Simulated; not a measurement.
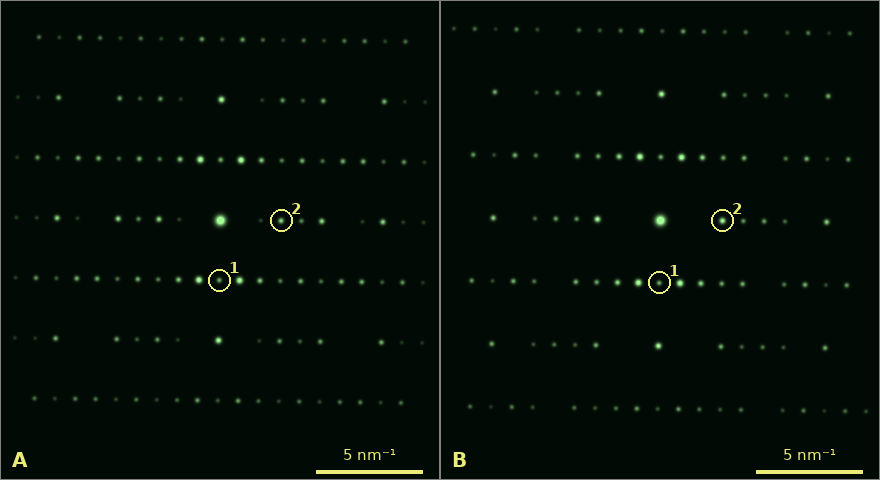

Kinematic electron diffraction patterns (300 kV, B = 0.5 Å², same scale) along [1-10] of the run's own cell, for the start and the end of one relaxation of Cs3Al2Si2 with DFT, PAW plane waves, pbe. k mesh 5×5×5. The start is a generated model structure, and the relaxation ends in the nearest stationary point of its symmetry, not necessarily the ground state. Spot 1 is -1 -1 0 and spot 2 is 0 0 -3 in both.

Start structure:

```yaml
crystal:
  lattice:
    - [0.00000, 0.00000, 5.26481]
    - [4.35609, 0.00000, 0.00000]
    - [2.17804, 10.13899, -2.63241]
  atoms:
    - { symbol: Cs, position: [0.00000, 0.50000, 0.00000] }
    - { symbol: Si, position: [0.36650, 0.63350, 0.73300] }
    - { symbol: Si, position: [0.63350, 0.36650, 0.26700] }
    - { symbol: Al, position: [0.43570, 0.06430, 0.87140] }
    - { symbol: Al, position: [0.56430, 0.93570, 0.12860] }
    - { symbol: Cs, position: [0.18500, 0.81500, 0.37000] }
    - { symbol: Cs, position: [0.81500, 0.18500, 0.63000] }
```

### Which pattern belongs to the start structure, and which to the relaxed one?

B is the start: its cell gives d(1) = 3.356 Å, d(2) = 3.380 Å and an angle of 90.0°. A is the relaxed structure, with d(1) = 3.510 Å (+4.6 %), d(2) = 3.459 Å (+2.3 %) and 90.0°.

### Name reflections whose intensity changes strongly on relaxation.

0 0 6 fades out of sight; 1 1 5 comes into sight; 1 1 6 goes from 4.1 to 14 % of the strongest spot; 0 0 5 goes from 10 to 31 % of the strongest spot; 2 2 5 goes from 4 to 11 % of the strongest spot.

### What did the relaxation do to the structure and the energy?

The volume changed by +17.0 % to 38.87 Å³ an atom; with the mean shift removed, the atoms moved by up to 0.20 Å relative to the cell (Si most); the space group stayed Immm (No. 71); the free energy fell by 160 meV an atom. Relaxed cell: a = 6.120 Å, b = 4.284 Å, c = 11.028 Å, α = 78.80°, β = 106.11°, γ = 90.00°.

Run time: the run behind this (7 atoms in its input) took 3.1 min on 2 threads of Arm Neoverse N1, with a peak memory of 0.61 GiB. The command was `dft run input.yaml --threads 2 --pin off --max-ram 2560MiB --backend cpu --events-out ev --progress --plain --runs-dir out`. The host was shared, so the time is rough. The program was a development build.
